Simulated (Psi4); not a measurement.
**SnCl$_{2}$F$_{2}$: single-point calculation**

The run: single-point calculation of SnCl$_{2}$F$_{2}$, SMILES [F][Sn]([F])([Cl])[Cl]. Method and program: TPSS/def2-TZVPPD, RKS, core potentials def2 (Psi4 1.11).

The geometry comes from this level: PBE0-D4/def2-TZVP.

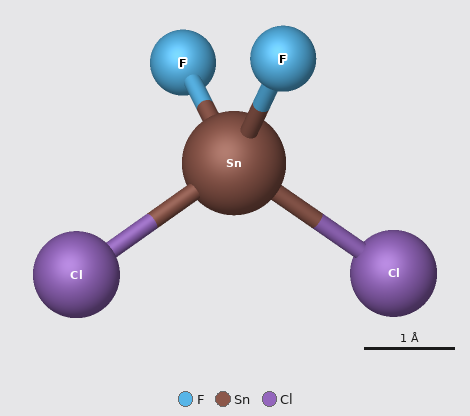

Fig. 1: The structure as given in the input (ball-and-stick view, seen at a tilt). Sticks mark near contacts. Bond lengths as drawn: Cl–Sn 2.27 Å and F–Sn 1.89 Å.

## Input file (job.inp)
```
memory 1600 mb

molecule m {
  0 1
  F     -0.136000    -0.318500     1.871500
  Sn     0.031600    -0.036600     0.013600
  F      1.509000    -1.080200    -0.523100
  Cl    -1.837700    -0.793000    -1.030000
  Cl     0.483000     2.154700    -0.373400
  units angstrom
  symmetry c1
}

set globals {
  basis                def2-TZVPPD
  puream               true
  scf_type             df
  dft_radial_points    99
  dft_spherical_points 590
}

result, w = energy('tpss', return_wfn=True)
```

Launch command:
```bash
psi4 -n 1 job.inp job.out
```

## Log
```
Psi4 1.11 release

   => Loading Basis Set <=

    Name: DEF2-TZVPPD
    Role: ORBITAL
    Keyword: BASIS

    !!!  WARNING: ECP capability is in beta. Please check occupations closely.  !!!

         ---------------------------------------------------------
                                   SCF
                              RKS Reference
                        1 Threads,   1525 MiB Core
         ---------------------------------------------------------

  ==> Geometry <==

    Molecular point group: c1
    Full point group: C1

    Geometry (in Angstrom), charge = 0, multiplicity = 1:

       Center              X                  Y                   Z               Mass
    ------------   -----------------  -----------------  -----------------  -----------------
         F           -0.059196804591    -0.391603229813     1.967301816876    18.998403162730
         SN           0.108403195409    -0.109703229813     0.109401816876   119.902201630000
         F            1.585803195409    -1.153303229813    -0.427298183124    18.998403162730
         CL          -1.760896804591    -0.866103229813    -0.934198183124    34.968852682000
         CL           0.559803195409     2.081596770187    -0.277598183124    34.968852682000

  Running in c1 symmetry.

  Rotational constants: A =      0.07203  B =      0.04968  C =      0.04194 [cm^-1]
  Rotational constants: A =   2159.35184  B =   1489.43231  C =   1257.22390 [MHz]
  Nuclear repulsion =  435.160608896010217

  Charge       = 0
  Multiplicity = 1
  Electrons    = 74
  Nalpha       = 37
  Nbeta        = 37

  ==> Algorithm <==

  SCF Algorithm Type is DF.
  DIIS enabled.
  MOM disabled.
  Fractional occupation disabled.
  Guess Type is SAD.
  Energy threshold   = 1.00e-06
  Density threshold  = 1.00e-06
  Integral threshold = 1.00e-12

  ==> Primary Basis <==

  Basis Set: DEF2-TZVPPD
    Blend: DEF2-TZVPPD
    Number of shells: 80
    Number of basis functions: 238
    Number of Cartesian functions: 274
    Spherical Harmonics?: true
    Max angular momentum: 3

  Core potential: DEF2-TZVPPD
    Number of shells: 4
    Number of ECP primitives: 18
    Number of ECP core electrons: 28
    Max angular momentum: 3

  ==> DFT Potential <==

   => LibXC <=

    Version 7.1.2

   => Composite Functional: TPSS <=

    TPSS Meta-GGA XC Functional

    Deriv               =              1
    GGA                 =           TRUE
    Meta                =           TRUE

    Exchange Hybrid     =          FALSE
    MP2 Hybrid          =          FALSE

   => Exchange Functionals <=

    1.0000   XC_MGGA_X_TPSS

   => Correlation Functionals <=

    1.0000   XC_MGGA_C_TPSS

   => LibXC Density Thresholds  <==

    XC_MGGA_C_TPSS:  1.00E-15
    XC_MGGA_X_TPSS:  1.00E-15

   => Molecular Quadrature <=

    Radial Scheme          =       TREUTLER
    Pruning Scheme         =           NONE
    Nuclear Scheme         =       TREUTLER

    Blocking Scheme        =         OCTREE
    BS radius alpha        =              1
    Pruning alpha          =              1
    Radial Points          =             99
    Spherical Points       =            590
    Total Points           =         281590
    Total Blocks           =           2166
    Max Points             =            256
    Max Functions          =            209
    Weights Tolerance      =       1.00E-15

   => Loading Basis Set <=

    Name: (DEF2-TZVPPD AUX)
    Role: JKFIT
    Keyword: DF_BASIS_SCF

  ==> Integral Setup <==

  DFHelper Memory: AOs need 0.263 GiB; user supplied 0.263 GiB.
  SCF_SUBTYPE=INCORE selected. In-core MEM_DF algorithm will be used.
  Using in-core AOs.

  ==> MemDFJK: Density-Fitted J/K Matrices <==

    J tasked:                   Yes
    K tasked:                    No
    wK tasked:                   No
    Memory [MiB]:               269
    Algorithm:                 Core
    Schwarz Cutoff:           1E-12
    Mask sparsity (%):       7.1852
    Fitting Condition:        1E-10

   => Auxiliary Basis Set <=

  Basis Set: (DEF2-TZVPPD AUX)
    Blend: DEF2-UNIVERSAL-JKFIT
    Number of shells: 172
    Number of basis functions: 628
    Number of Cartesian functions: 805
    Spherical Harmonics?: true
    Max angular momentum: 5

  Cached 25.0% of DFT collocation blocks in 0.798 [GiB].

  Minimum eigenvalue in the overlap matrix is 8.2092826722E-04.
  Reciprocal condition number of the overlap matrix is 1.0849971975E-04.
    Using symmetric orthogonalization.

  ==> Pre-Iterations <==

  SCF Guess: Superposition of Atomic Densities via on-the-fly atomic UHF (no occupation information).

   -------------------------
    Irrep   Nso     Nmo
   -------------------------
     A        238     238
   -------------------------
    Total     238     238
   -------------------------

  ==> Iterations <==

                           Total Energy        Delta E     RMS |[F,P]|

   @DF-RKS iter SAD: -1333.33866312447117   -1.33334e+03   0.00000e+00
   @DF-RKS iter   1: -1334.04550655073513   -7.06843e-01   4.95220e-03 DIIS/ADIIS
   @DF-RKS iter   2: -1332.64525395133342    1.40025e+00   9.41638e-03 DIIS/ADIIS
   @DF-RKS iter   3: -1334.53605867387637   -1.89080e+00   2.14130e-03 DIIS/ADIIS
   @DF-RKS iter   4: -1334.60688437179078   -7.08257e-02   1.08361e-03 DIIS/ADIIS
   @DF-RKS iter   5: -1334.62661598821592   -1.97316e-02   2.38800e-04 DIIS/ADIIS
   @DF-RKS iter   6: -1334.62807368651238   -1.45770e-03   4.12268e-05 DIIS
   @DF-RKS iter   7: -1334.62810638628139   -3.26998e-05   2.07000e-05 DIIS
   @DF-RKS iter   8: -1334.62811228985584   -5.90357e-06   1.06116e-05 DIIS
   @DF-RKS iter   9: -1334.62811453240533   -2.24255e-06   1.88518e-06 DIIS
   @DF-RKS iter  10: -1334.62811461629281   -8.38875e-08   2.45935e-07 DIIS
  Energy and wave function converged.

  ==> Post-Iterations <==

   Electrons on quadrature grid:
      Ntotal   =   74.0000187103 ; deviation = 1.871e-05

    Orbital Energies [Eh]
    ---------------------

    Doubly Occupied:

       1A   -101.027723     2A   -101.027714     3A    -24.414265
       4A    -24.414240     5A     -9.278405     6A     -9.278396
       7A     -7.056066     8A     -7.056057     9A     -7.048555
      10A     -7.048547    11A     -7.048510    12A     -7.048502
      13A     -5.019045    14A     -3.392442    15A     -3.391404
      16A     -3.390734    17A     -1.128457    18A     -1.119699
      19A     -1.042449    20A     -1.035173    21A     -1.034856
      22A     -1.024032    23A     -1.000890    24A     -0.799777
      25A     -0.786153    26A     -0.516812    27A     -0.420761
      28A     -0.414241    29A     -0.410248    30A     -0.372353
      31A     -0.372126    32A     -0.368703    33A     -0.361085
      34A     -0.336177    35A     -0.334320    36A     -0.328984
      37A     -0.326233

    Virtual:

      38A     -0.151876    39A     -0.032680    40A     -0.023830
      41A     -0.011503    42A     -0.004646    43A      0.033017
      44A      0.034472    45A      0.035777    46A      0.045128
      47A      0.052052    48A      0.054260    49A      0.059988
      50A      0.066465    51A      0.083628    52A      0.102242
      53A      0.102588    54A      0.105150    55A      0.108677
      56A      0.131065    57A      0.152904    58A      0.162038
      59A      0.166798    60A      0.175539    61A      0.178216
      62A      0.184006    63A      0.193725    64A      0.195608
      65A      0.196972    66A      0.208206    67A      0.213256
      68A      0.213709    69A      0.227821    70A      0.237155
      71A      0.242013    72A      0.253061    73A      0.257775
      74A      0.308614    75A      0.312584    76A      0.312841
      77A      0.336171    78A      0.337678    79A      0.346823
      80A      0.376255    81A      0.387222    82A      0.389979
      83A      0.427912    84A      0.463192    85A      0.483187
      86A      0.488521    87A      0.515416    88A      0.543273
      89A      0.546066    90A      0.546697    91A      0.551045
      92A      0.552752    93A      0.561580    94A      0.571672
      95A      0.589560    96A      0.590457    97A      0.593199
      98A      0.598178    99A      0.606650   100A      0.633968
     101A      0.641021   102A      0.661139   103A      0.662424
     104A      0.670204   105A      0.692706   106A      0.696522
     107A      0.723204   108A      0.724533   109A      0.730918
     110A      0.780297   111A      0.821538   112A      0.843155
     113A      0.868499   114A      0.906138   115A      0.921103
     116A      0.921841   117A      0.974359   118A      0.979199
     119A      1.010409   120A      1.028914   121A      1.060195
     122A      1.099045   123A      1.115754   124A      1.128357
     125A      1.131566   126A      1.164597   127A      1.173633
     128A      1.185186   129A      1.205647   130A      1.272363
     131A      1.389479   132A      1.443547   133A      1.471446
     134A      1.843251   135A      1.844446   136A      1.864029
     137A      1.873769   138A      1.878492   139A      1.901187
     140A      1.914345   141A      1.916442   142A      1.926746
     143A      1.962834   144A      2.011430   145A      2.017271
     146A      2.020197   147A      2.021151   148A      2.023419
     149A      2.030071   150A      2.056307   151A      2.056540
     152A      2.079279   153A      2.089347   154A      2.115191
     155A      2.160245   156A      2.173856   157A      2.195507
     158A      2.199464   159A      2.216881   160A      2.222994
     161A      2.230966   162A      2.250208   163A      2.276468
     164A      2.283039   165A      2.316766   166A      2.325463
     167A      2.357667   168A      2.373406   169A      2.384079
     170A      2.385515   171A      2.508573   172A      2.547556
     173A      2.551525   174A      2.564278   175A      2.578355
     176A      2.583038   177A      2.647242   178A      2.741040
     179A      2.776741   180A      2.830044   181A      3.331610
     182A      3.384823   183A      3.447100   184A      3.475316
     185A      3.600984   186A      3.737178   187A      3.961570
     188A      4.128167   189A      4.183153   190A      6.841694
     191A      6.849755   192A      6.851021   193A      6.858343
     194A      6.858446   195A      6.860340   196A      6.861154
     197A      6.873636   198A      6.911776   199A      6.918004
     200A      6.920772   201A      6.928398   202A      6.993444
     203A      6.993878   204A      8.012132   205A      8.012616
     206A      8.019233   207A      8.025464   208A      8.053650
     209A      8.061075   210A      8.076346   211A      8.077141
     212A      8.142590   213A      8.157391   214A      8.393623
     215A      8.395949   216A      8.404118   217A      8.406222
     218A      8.456609   219A      8.458499   220A      8.460880
     221A      8.467253   222A      8.706210   223A      8.709394
     224A     10.675711   225A     10.676433   226A     10.691778
     227A     10.697411   228A     10.914103   229A     10.915165
     230A     25.371961   231A     25.464039   232A     36.610488
     233A     36.865630   234A     36.973865   235A     36.988053
     236A     56.957888   237A     56.997109   238A    113.589795

    Final Occupation by Irrep:
              A
    DOCC [    37 ]
    NA   [    37 ]
    NB   [    37 ]

  @DF-RKS Final Energy: -1334.62811461629281

   => Energetics <=

    Nuclear Repulsion Energy =            435.1606088960102170
    One-Electron Energy =               -2793.5404733510881670
    Two-Electron Energy =                1119.3606430419538356
    DFT Exchange-Correlation Energy =     -95.6088932031686909
    Empirical Dispersion Energy =           0.0000000000000000
    VV10 Nonlocal Energy =                  0.0000000000000000
    Total Energy =                      -1334.6281146162928053

Computation Completed

Properties will be evaluated at   0.000000,   0.000000,   0.000000 [a0]

Properties computed using the SCF density matrix

 Multipole Moments:

 ------------------------------------------------------------------------------------
     Multipole            Electronic (a.u.)      Nuclear  (a.u.)        Total (a.u.)
 ------------------------------------------------------------------------------------

 L = 1.  Multiply by 2.5417464519 to convert [e a0] to [Debye]
 Dipole X            :          7.8057568           -8.1149820           -0.3092252
 Dipole Y            :         -7.8993612            8.2122981            0.3129369
 Dipole Z            :          7.8778088           -8.1894410           -0.3116322
 Magnitude           :                                                    0.5391329

 ------------------------------------------------------------------------------------

	total time  =         51 seconds =       0.85 minutes

    Psi4 run time: 0:00:50.45
```

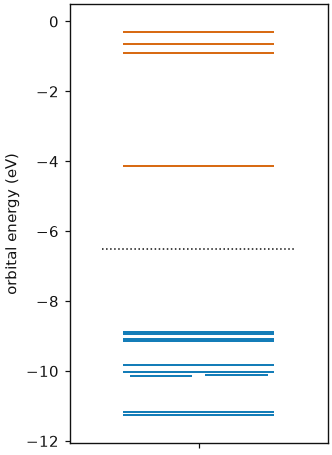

Fig. 2: Orbital energies near the frontier; the dotted line parts filled from empty levels, and levels within 0.02 eV of each other stand side by side. Highest filled −8.88 eV, lowest empty −4.13 eV, 4.75 eV apart.

## Key numbers

```csv
quantity,value
outcome,converged
total energy,−1334.628115 hartree
basis functions,238
HOMO,−8.88 eV
LUMO,−4.13 eV
dipole moment,1.37 D
hardware,"1 thread of Intel Xeon (Granite Rapids), 12 GiB of memory available, shared host"
wall time,52 s
peak memory,1.3 GiB
```
